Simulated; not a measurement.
## SiN3H10F: molecular dynamics (part 1 of 2)

System: SiN3H10F.
Method: RKS PBE0/6-31G.

It belongs to a series of runs on one base structure; here: dynamics from the highest image of the converged band. Figures and captions count atoms from 1; the log counts them from 0 in places.

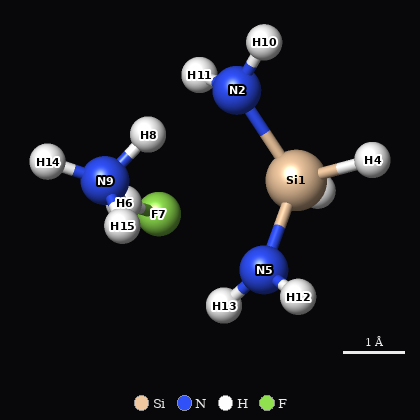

The starting structure (ball-and-stick view, seen at a tilt; atoms are numbered from 1 in the order of the input). Bond lengths as drawn: F–H 1.13 Å, H–N 1.01 to 1.31 Å, H–Si 1.50 to 1.52 Å and N–Si 1.77 to 1.80 Å.

### Input
```yaml
crystal:
  periodic: [false, false, false]
  atoms:
    - { symbol: Si, position_ang: [-1.013243, -1.0556, -0.160965] }
    - { symbol: "N", position_ang: [-0.407353, -0.508986, 1.44609] }
    - { symbol: H, position_ang: [-0.635344, -2.482624, -0.416239] }
    - { symbol: H, position_ang: [-2.514736, -0.971881, 0.042008] }
    - { symbol: "N", position_ang: [-0.772282, 0.023972, -1.53728] }
    - { symbol: H, position_ang: [1.540234, 0.267819, -0.179594] }
    - { symbol: F, position_ang: [1.491365, -0.827765, -0.459819] }
    - { symbol: H, position_ang: [0.50077, 1.088877, 0.932881] }
    - { symbol: "N", position_ang: [1.214492, 1.45493, 0.266354] }
    - { symbol: H, position_ang: [-1.08412, -0.397955, 2.189289] }
    - { symbol: H, position_ang: [0.465839, -0.922381, 1.75099] }
    - { symbol: H, position_ang: [-1.555339, 0.425704, -2.026982] }
    - { symbol: H, position_ang: [0.090156, -0.05227, -2.054132] }
    - { symbol: H, position_ang: [1.93623, 2.019433, 0.699466] }
    - { symbol: H, position_ang: [0.743231, 1.938628, -0.492171] }
basis:
  gaussian: { orbitals: "6-31G" }
hamiltonian:
  xc: pbe0
md:
  timestep: 0.5
  n_steps: 136
  ensemble: nve
  temperature: 100.0
  initial_velocities: maxwell_boltzmann
  seed: 8298
```

Hardware: 1 thread of Arm Neoverse V2, 24 GiB of memory available, shared host.

Run as:
```bash
dft run input.yaml --threads 1 --pin off --max-ram 2048MiB --backend cpu --events-out ev --progress --plain --runs-dir out
```

### Output
```
Engine: dft, aarch64-unknown-linux-gnu
Functional definition: PBE0
  parameter a = 0.25
  parameter kappa = 0.804
  parameter beta = 0.06672455060314922
  exchange = (1 - a)*pbe_x(kappa = kappa, mu = beta*pi^2/3) + a*exact_x
  correlation = pbe_c(beta = beta)
1012 factors; integrals over basis functions are off by at most 1.7e-4 eV
mean field evaluation 1: about -15203.0279 eV, gradient 7.9e1 eV
mean field evaluation 2: about -15193.7185 eV, gradient 1.0e2 eV
mean field evaluation 4: about -15214.6664 eV, gradient 3.9e0 eV
mean field evaluation 8: about -15214.6862 eV, gradient 1.3e-1 eV
mean field -15214.68625941 eV, -559.1294071486 hartree, gradient 4.6e-5 eV, S^2 0.000000; 0 other end points of the search recorded, 0 dependent functions left out
the calculation of the forces begins
reference -15214.68628583 eV, -559.1294081194 hartree; 27, 27 occupied and 42, 42 virtual orbitals, 1012 factors
md step     0: t =     0.00 fs  T =   100.0 K  F+E_penalty+E_count = -15214.68625941 eV  E_kin = 0.168038 eV  conserved = -15214.51822141 eV  (24 SCF iters)
these checks for a lower state are left out or cut short: starts, cluster_reference, orbital_swaps, neighbouring_geometries, increment
1012 factors; integrals over basis functions are off by at most 1.7e-4 eV
mean field evaluation 16: about -15214.6840 eV, gradient 9.2e-1 eV
mean field -15214.67744084 eV, -559.1290830721 hartree, gradient 4.9e-5 eV, S^2 0.000000; 0 other end points of the search recorded, 0 dependent functions left out
the calculation of the forces begins
reference -15214.67746725 eV, -559.1290840427 hartree; 27, 27 occupied and 42, 42 virtual orbitals, 1012 factors
md step     1: t =     0.50 fs  T =    94.9 K  F+E_penalty+E_count = -15214.67744084 eV  E_kin = 0.159422 eV  conserved = -15214.51801852 eV  (25 SCF iters)
[... from here on the SCF iterations and repeated set-up lines of each step are left out, up to the last step ...]
md step     2: t =     1.00 fs  T =    81.6 K  F+E_penalty+E_count = -15214.65452035 eV  E_kin = 0.137129 eV  conserved = -15214.51739133 eV  (25 SCF iters)
md step     3: t =     1.50 fs  T =    65.9 K  F+E_penalty+E_count = -15214.62734254 eV  E_kin = 0.110713 eV  conserved = -15214.51662973 eV  (25 SCF iters)
md step     4: t =     2.00 fs  T =    54.5 K  F+E_penalty+E_count = -15214.60769248 eV  E_kin = 0.091556 eV  conserved = -15214.51613647 eV  (24 SCF iters)
md step     5: t =     2.50 fs  T =    51.8 K  F+E_penalty+E_count = -15214.60316265 eV  E_kin = 0.086981 eV  conserved = -15214.51618116 eV  (21 SCF iters)
md step     6: t =     3.00 fs  T =    57.4 K  F+E_penalty+E_count = -15214.61308935 eV  E_kin = 0.096373 eV  conserved = -15214.51671596 eV  (22 SCF iters)
md step     7: t =     3.50 fs  T =    66.6 K  F+E_penalty+E_count = -15214.62925980 eV  E_kin = 0.111843 eV  conserved = -15214.51741647 eV  (25 SCF iters)
md step     8: t =     4.00 fs  T =    73.1 K  F+E_penalty+E_count = -15214.64079018 eV  E_kin = 0.122882 eV  conserved = -15214.51790863 eV  (25 SCF iters)
md step     9: t =     4.50 fs  T =    72.5 K  F+E_penalty+E_count = -15214.63986716 eV  E_kin = 0.121889 eV  conserved = -15214.51797773 eV  (25 SCF iters)
md step    10: t =     5.00 fs  T =    64.0 K  F+E_penalty+E_count = -15214.62517417 eV  E_kin = 0.107541 eV  conserved = -15214.51763302 eV  (25 SCF iters)
md step    11: t =     5.50 fs  T =    50.5 K  F+E_penalty+E_count = -15214.60188586 eV  E_kin = 0.084835 eV  conserved = -15214.51705110 eV  (25 SCF iters)
md step    12: t =     6.00 fs  T =    37.2 K  F+E_penalty+E_count = -15214.57897838 eV  E_kin = 0.062498 eV  conserved = -15214.51648019 eV  (25 SCF iters)
md step    13: t =     6.50 fs  T =    29.3 K  F+E_penalty+E_count = -15214.56533446 eV  E_kin = 0.049186 eV  conserved = -15214.51614883 eV  (21 SCF iters)
md step    14: t =     7.00 fs  T =    29.7 K  F+E_penalty+E_count = -15214.56612488 eV  E_kin = 0.049935 eV  conserved = -15214.51618997 eV  (21 SCF iters)
md step    15: t =     7.50 fs  T =    38.1 K  F+E_penalty+E_count = -15214.58070071 eV  E_kin = 0.064106 eV  conserved = -15214.51659477 eV  (22 SCF iters)
md step    16: t =     8.00 fs  T =    50.9 K  F+E_penalty+E_count = -15214.60274668 eV  E_kin = 0.085536 eV  conserved = -15214.51721050 eV  (25 SCF iters)
md step    17: t =     8.50 fs  T =    62.4 K  F+E_penalty+E_count = -15214.62270340 eV  E_kin = 0.104912 eV  conserved = -15214.51779114 eV  (25 SCF iters)
md step    18: t =     9.00 fs  T =    67.6 K  F+E_penalty+E_count = -15214.63165196 eV  E_kin = 0.113570 eV  conserved = -15214.51808244 eV  (25 SCF iters)
md step    19: t =     9.50 fs  T =    63.9 K  F+E_penalty+E_count = -15214.62527890 eV  E_kin = 0.107353 eV  conserved = -15214.51792582 eV  (25 SCF iters)
md step    20: t =    10.00 fs  T =    52.9 K  F+E_penalty+E_count = -15214.60625934 eV  E_kin = 0.088903 eV  conserved = -15214.51735684 eV  (25 SCF iters)
md step    21: t =    10.50 fs  T =    39.8 K  F+E_penalty+E_count = -15214.58357201 eV  E_kin = 0.066933 eV  conserved = -15214.51663859 eV  (25 SCF iters)
md step    22: t =    11.00 fs  T =    31.1 K  F+E_penalty+E_count = -15214.56836165 eV  E_kin = 0.052206 eV  conserved = -15214.51615542 eV  (22 SCF iters)
md step    23: t =    11.50 fs  T =    30.9 K  F+E_penalty+E_count = -15214.56807095 eV  E_kin = 0.051889 eV  conserved = -15214.51618215 eV  (21 SCF iters)
md step    24: t =    12.00 fs  T =    39.0 K  F+E_penalty+E_count = -15214.58230213 eV  E_kin = 0.065609 eV  conserved = -15214.51669329 eV  (22 SCF iters)
md step    25: t =    12.50 fs  T =    51.1 K  F+E_penalty+E_count = -15214.60319251 eV  E_kin = 0.085807 eV  conserved = -15214.51738546 eV  (25 SCF iters)
md step    26: t =    13.00 fs  T =    60.8 K  F+E_penalty+E_count = -15214.61998092 eV  E_kin = 0.102091 eV  conserved = -15214.51789010 eV  (25 SCF iters)
md step    27: t =    13.50 fs  T =    63.5 K  F+E_penalty+E_count = -15214.62465344 eV  E_kin = 0.106667 eV  conserved = -15214.51798648 eV  (25 SCF iters)
md step    28: t =    14.00 fs  T =    58.2 K  F+E_penalty+E_count = -15214.61545140 eV  E_kin = 0.097776 eV  conserved = -15214.51767514 eV  (25 SCF iters)
md step    29: t =    14.50 fs  T =    47.5 K  F+E_penalty+E_count = -15214.59700066 eV  E_kin = 0.079875 eV  conserved = -15214.51712516 eV  (25 SCF iters)
md step    30: t =    15.00 fs  T =    36.4 K  F+E_penalty+E_count = -15214.57775398 eV  E_kin = 0.061179 eV  conserved = -15214.51657524 eV  (25 SCF iters)
md step    31: t =    15.50 fs  T =    29.8 K  F+E_penalty+E_count = -15214.56625292 eV  E_kin = 0.050011 eV  conserved = -15214.51624226 eV  (21 SCF iters)
md step    32: t =    16.00 fs  T =    30.6 K  F+E_penalty+E_count = -15214.56769124 eV  E_kin = 0.051440 eV  conserved = -15214.51625163 eV  (21 SCF iters)
md step    33: t =    16.50 fs  T =    38.9 K  F+E_penalty+E_count = -15214.58192189 eV  E_kin = 0.065324 eV  conserved = -15214.51659836 eV  (21 SCF iters)
md step    34: t =    17.00 fs  T =    51.4 K  F+E_penalty+E_count = -15214.60353530 eV  E_kin = 0.086385 eV  conserved = -15214.51714999 eV  (25 SCF iters)
md step    35: t =    17.50 fs  T =    63.2 K  F+E_penalty+E_count = -15214.62396447 eV  E_kin = 0.106275 eV  conserved = -15214.51768992 eV  (25 SCF iters)
md step    36: t =    18.00 fs  T =    69.6 K  F+E_penalty+E_count = -15214.63491711 eV  E_kin = 0.116929 eV  conserved = -15214.51798829 eV  (25 SCF iters)
md step    37: t =    18.50 fs  T =    67.9 K  F+E_penalty+E_count = -15214.63197153 eV  E_kin = 0.114081 eV  conserved = -15214.51789049 eV  (25 SCF iters)
md step    38: t =    19.00 fs  T =    59.2 K  F+E_penalty+E_count = -15214.61691326 eV  E_kin = 0.099507 eV  conserved = -15214.51740628 eV  (25 SCF iters)
md step    39: t =    19.50 fs  T =    48.0 K  F+E_penalty+E_count = -15214.59745204 eV  E_kin = 0.080700 eV  conserved = -15214.51675204 eV  (25 SCF iters)
md step    40: t =    20.00 fs  T =    40.2 K  F+E_penalty+E_count = -15214.58378481 eV  E_kin = 0.067510 eV  conserved = -15214.51627462 eV  (25 SCF iters)
md step    41: t =    20.50 fs  T =    39.9 K  F+E_penalty+E_count = -15214.58327712 eV  E_kin = 0.067026 eV  conserved = -15214.51625118 eV  (22 SCF iters)
md step    42: t =    21.00 fs  T =    47.4 K  F+E_penalty+E_count = -15214.59628741 eV  E_kin = 0.079590 eV  conserved = -15214.51669728 eV  (24 SCF iters)
md step    43: t =    21.50 fs  T =    58.7 K  F+E_penalty+E_count = -15214.61594011 eV  E_kin = 0.098586 eV  conserved = -15214.51735449 eV  (24 SCF iters)
md step    44: t =    22.00 fs  T =    67.9 K  F+E_penalty+E_count = -15214.63202171 eV  E_kin = 0.114151 eV  conserved = -15214.51787080 eV  (25 SCF iters)
md step    45: t =    22.50 fs  T =    70.4 K  F+E_penalty+E_count = -15214.63636260 eV  E_kin = 0.118351 eV  conserved = -15214.51801139 eV  (25 SCF iters)
md step    46: t =    23.00 fs  T =    64.7 K  F+E_penalty+E_count = -15214.62654048 eV  E_kin = 0.108791 eV  conserved = -15214.51774983 eV  (24 SCF iters)
md step    47: t =    23.50 fs  T =    53.1 K  F+E_penalty+E_count = -15214.60640471 eV  E_kin = 0.089170 eV  conserved = -15214.51723492 eV  (25 SCF iters)
md step    48: t =    24.00 fs  T =    40.0 K  F+E_penalty+E_count = -15214.58384523 eV  E_kin = 0.067150 eV  conserved = -15214.51669531 eV  (25 SCF iters)
md step    49: t =    24.50 fs  T =    30.3 K  F+E_penalty+E_count = -15214.56722919 eV  E_kin = 0.050884 eV  conserved = -15214.51634495 eV  (25 SCF iters)
md step    50: t =    25.00 fs  T =    27.2 K  F+E_penalty+E_count = -15214.56202325 eV  E_kin = 0.045714 eV  conserved = -15214.51630945 eV  (22 SCF iters)
md step    51: t =    25.50 fs  T =    31.1 K  F+E_penalty+E_count = -15214.56879504 eV  E_kin = 0.052207 eV  conserved = -15214.51658810 eV  (22 SCF iters)
md step    52: t =    26.00 fs  T =    39.4 K  F+E_penalty+E_count = -15214.58321102 eV  E_kin = 0.066150 eV  conserved = -15214.51706062 eV  (24 SCF iters)
md step    53: t =    26.50 fs  T =    47.8 K  F+E_penalty+E_count = -15214.59793321 eV  E_kin = 0.080401 eV  conserved = -15214.51753247 eV  (25 SCF iters)
md step    54: t =    27.00 fs  T =    52.3 K  F+E_penalty+E_count = -15214.60569709 eV  E_kin = 0.087896 eV  conserved = -15214.51780073 eV  (25 SCF iters)
md step    55: t =    27.50 fs  T =    50.4 K  F+E_penalty+E_count = -15214.60249551 eV  E_kin = 0.084766 eV  conserved = -15214.51772940 eV  (25 SCF iters)
md step    56: t =    28.00 fs  T =    43.0 K  F+E_penalty+E_count = -15214.58964634 eV  E_kin = 0.072323 eV  conserved = -15214.51732361 eV  (25 SCF iters)
md step    57: t =    28.50 fs  T =    33.8 K  F+E_penalty+E_count = -15214.57360595 eV  E_kin = 0.056840 eV  conserved = -15214.51676558 eV  (25 SCF iters)
md step    58: t =    29.00 fs  T =    27.8 K  F+E_penalty+E_count = -15214.56307041 eV  E_kin = 0.046718 eV  conserved = -15214.51635266 eV  (25 SCF iters)
md step    59: t =    29.50 fs  T =    28.6 K  F+E_penalty+E_count = -15214.56441162 eV  E_kin = 0.048084 eV  conserved = -15214.51632794 eV  (22 SCF iters)
md step    60: t =    30.00 fs  T =    36.5 K  F+E_penalty+E_count = -15214.57801272 eV  E_kin = 0.061300 eV  conserved = -15214.51671251 eV  (21 SCF iters)
md step    61: t =    30.50 fs  T =    48.0 K  F+E_penalty+E_count = -15214.59795620 eV  E_kin = 0.080668 eV  conserved = -15214.51728843 eV  (25 SCF iters)
md step    62: t =    31.00 fs  T =    58.1 K  F+E_penalty+E_count = -15214.61530594 eV  E_kin = 0.097555 eV  conserved = -15214.51775057 eV  (24 SCF iters)
md step    63: t =    31.50 fs  T =    62.4 K  F+E_penalty+E_count = -15214.62276089 eV  E_kin = 0.104870 eV  conserved = -15214.51789113 eV  (24 SCF iters)
md step    64: t =    32.00 fs  T =    59.7 K  F+E_penalty+E_count = -15214.61791880 eV  E_kin = 0.100235 eV  conserved = -15214.51768386 eV  (25 SCF iters)
md step    65: t =    32.50 fs  T =    51.5 K  F+E_penalty+E_count = -15214.60378973 eV  E_kin = 0.086535 eV  conserved = -15214.51725486 eV  (25 SCF iters)
md step    66: t =    33.00 fs  T =    41.7 K  F+E_penalty+E_count = -15214.58690905 eV  E_kin = 0.070109 eV  conserved = -15214.51680051 eV  (25 SCF iters)
md step    67: t =    33.50 fs  T =    34.4 K  F+E_penalty+E_count = -15214.57429093 eV  E_kin = 0.057788 eV  conserved = -15214.51650270 eV  (25 SCF iters)
md step    68: t =    34.00 fs  T =    32.2 K  F+E_penalty+E_count = -15214.57056230 eV  E_kin = 0.054096 eV  conserved = -15214.51646607 eV  (21 SCF iters)
md step    69: t =    34.50 fs  T =    35.5 K  F+E_penalty+E_count = -15214.57629917 eV  E_kin = 0.059612 eV  conserved = -15214.51668755 eV  (21 SCF iters)
md step    70: t =    35.00 fs  T =    42.2 K  F+E_penalty+E_count = -15214.58805823 eV  E_kin = 0.070992 eV  conserved = -15214.51706601 eV  (24 SCF iters)
md step    71: t =    35.50 fs  T =    49.1 K  F+E_penalty+E_count = -15214.59996428 eV  E_kin = 0.082521 eV  conserved = -15214.51744300 eV  (25 SCF iters)
md step    72: t =    36.00 fs  T =    52.7 K  F+E_penalty+E_count = -15214.60620893 eV  E_kin = 0.088550 eV  conserved = -15214.51765924 eV  (25 SCF iters)
md step    73: t =    36.50 fs  T =    51.2 K  F+E_penalty+E_count = -15214.60356331 eV  E_kin = 0.085954 eV  conserved = -15214.51760980 eV  (25 SCF iters)
md step    74: t =    37.00 fs  T =    45.0 K  F+E_penalty+E_count = -15214.59297810 eV  E_kin = 0.075680 eV  conserved = -15214.51729769 eV  (25 SCF iters)
md step    75: t =    37.50 fs  T =    37.3 K  F+E_penalty+E_count = -15214.57945772 eV  E_kin = 0.062600 eV  conserved = -15214.51685778 eV  (25 SCF iters)
md step    76: t =    38.00 fs  T =    31.8 K  F+E_penalty+E_count = -15214.56990337 eV  E_kin = 0.053390 eV  conserved = -15214.51651377 eV  (25 SCF iters)
md step    77: t =    38.50 fs  T =    31.7 K  F+E_penalty+E_count = -15214.56965817 eV  E_kin = 0.053199 eV  conserved = -15214.51645905 eV  (25 SCF iters)
md step    78: t =    39.00 fs  T =    37.4 K  F+E_penalty+E_count = -15214.57957873 eV  E_kin = 0.062849 eV  conserved = -15214.51672976 eV  (25 SCF iters)
md step    79: t =    39.50 fs  T =    46.6 K  F+E_penalty+E_count = -15214.59550103 eV  E_kin = 0.078324 eV  conserved = -15214.51717707 eV  (24 SCF iters)
md step    80: t =    40.00 fs  T =    55.3 K  F+E_penalty+E_count = -15214.61049328 eV  E_kin = 0.092926 eV  conserved = -15214.51756708 eV  (24 SCF iters)
md step    81: t =    40.50 fs  T =    59.9 K  F+E_penalty+E_count = -15214.61842594 eV  E_kin = 0.100705 eV  conserved = -15214.51772115 eV  (24 SCF iters)
md step    82: t =    41.00 fs  T =    59.0 K  F+E_penalty+E_count = -15214.61676295 eV  E_kin = 0.099169 eV  conserved = -15214.51759386 eV  (25 SCF iters)
md step    83: t =    41.50 fs  T =    53.6 K  F+E_penalty+E_count = -15214.60733634 eV  E_kin = 0.090070 eV  conserved = -15214.51726639 eV  (25 SCF iters)
md step    84: t =    42.00 fs  T =    46.6 K  F+E_penalty+E_count = -15214.59513268 eV  E_kin = 0.078240 eV  conserved = -15214.51689241 eV  (25 SCF iters)
md step    85: t =    42.50 fs  T =    41.2 K  F+E_penalty+E_count = -15214.58591281 eV  E_kin = 0.069283 eV  conserved = -15214.51662949 eV  (25 SCF iters)
md step    86: t =    43.00 fs  T =    40.0 K  F+E_penalty+E_count = -15214.58374559 eV  E_kin = 0.067168 eV  conserved = -15214.51657745 eV  (25 SCF iters)
md step    87: t =    43.50 fs  T =    43.3 K  F+E_penalty+E_count = -15214.58943591 eV  E_kin = 0.072693 eV  conserved = -15214.51674318 eV  (25 SCF iters)
md step    88: t =    44.00 fs  T =    49.6 K  F+E_penalty+E_count = -15214.60040314 eV  E_kin = 0.083357 eV  conserved = -15214.51704637 eV  (24 SCF iters)
md step    89: t =    44.50 fs  T =    56.3 K  F+E_penalty+E_count = -15214.61192907 eV  E_kin = 0.094569 eV  conserved = -15214.51735957 eV  (24 SCF iters)
md step    90: t =    45.00 fs  T =    60.5 K  F+E_penalty+E_count = -15214.61916565 eV  E_kin = 0.101609 eV  conserved = -15214.51755664 eV  (24 SCF iters)
md step    91: t =    45.50 fs  T =    60.4 K  F+E_penalty+E_count = -15214.61912937 eV  E_kin = 0.101576 eV  conserved = -15214.51755374 eV  (25 SCF iters)
md step    92: t =    46.00 fs  T =    56.3 K  F+E_penalty+E_count = -15214.61200483 eV  E_kin = 0.094663 eV  conserved = -15214.51734181 eV  (25 SCF iters)
md step    93: t =    46.50 fs  T =    50.1 K  F+E_penalty+E_count = -15214.60123401 eV  E_kin = 0.084228 eV  conserved = -15214.51700601 eV  (25 SCF iters)
md step    94: t =    47.00 fs  T =    44.9 K  F+E_penalty+E_count = -15214.59212810 eV  E_kin = 0.075420 eV  conserved = -15214.51670797 eV  (25 SCF iters)
md step    95: t =    47.50 fs  T =    43.3 K  F+E_penalty+E_count = -15214.58934635 eV  E_kin = 0.072737 eV  conserved = -15214.51660908 eV  (25 SCF iters)
md step    96: t =    48.00 fs  T =    46.2 K  F+E_penalty+E_count = -15214.59444183 eV  E_kin = 0.077675 eV  conserved = -15214.51676671 eV  (25 SCF iters)
md step    97: t =    48.50 fs  T =    52.3 K  F+E_penalty+E_count = -15214.60500353 eV  E_kin = 0.087913 eV  conserved = -15214.51709005 eV  (24 SCF iters)
md step    98: t =    49.00 fs  T =    58.7 K  F+E_penalty+E_count = -15214.61603005 eV  E_kin = 0.098629 eV  conserved = -15214.51740119 eV  (24 SCF iters)
md step    99: t =    49.50 fs  T =    62.5 K  F+E_penalty+E_count = -15214.62263132 eV  E_kin = 0.105083 eV  conserved = -15214.51754865 eV  (25 SCF iters)
md step   100: t =    50.00 fs  T =    62.4 K  F+E_penalty+E_count = -15214.62238011 eV  E_kin = 0.104899 eV  conserved = -15214.51748078 eV  (25 SCF iters)
md step   101: t =    50.50 fs  T =    58.9 K  F+E_penalty+E_count = -15214.61616827 eV  E_kin = 0.098919 eV  conserved = -15214.51724910 eV  (25 SCF iters)
md step   102: t =    51.00 fs  T =    53.8 K  F+E_penalty+E_count = -15214.60745602 eV  E_kin = 0.090488 eV  conserved = -15214.51696846 eV  (25 SCF iters)
md step   103: t =    51.50 fs  T =    49.8 K  F+E_penalty+E_count = -15214.60050444 eV  E_kin = 0.083741 eV  conserved = -15214.51676344 eV  (25 SCF iters)
md step   104: t =    52.00 fs  T =    48.6 K  F+E_penalty+E_count = -15214.59844244 eV  E_kin = 0.081727 eV  conserved = -15214.51671536 eV  (25 SCF iters)
md step   105: t =    52.50 fs  T =    50.7 K  F+E_penalty+E_count = -15214.60199435 eV  E_kin = 0.085163 eV  conserved = -15214.51683123 eV  (25 SCF iters)
md step   106: t =    53.00 fs  T =    54.9 K  F+E_penalty+E_count = -15214.60935232 eV  E_kin = 0.092302 eV  conserved = -15214.51705020 eV  (25 SCF iters)
md step   107: t =    53.50 fs  T =    59.4 K  F+E_penalty+E_count = -15214.61710790 eV  E_kin = 0.099829 eV  conserved = -15214.51727912 eV  (24 SCF iters)
```

The PBE0/6-31G dynamics run behind this (15 atoms in its input) took 8.6 min of wall time on one thread of Arm Neoverse V2. The machine was shared with other jobs. The program was a development build.
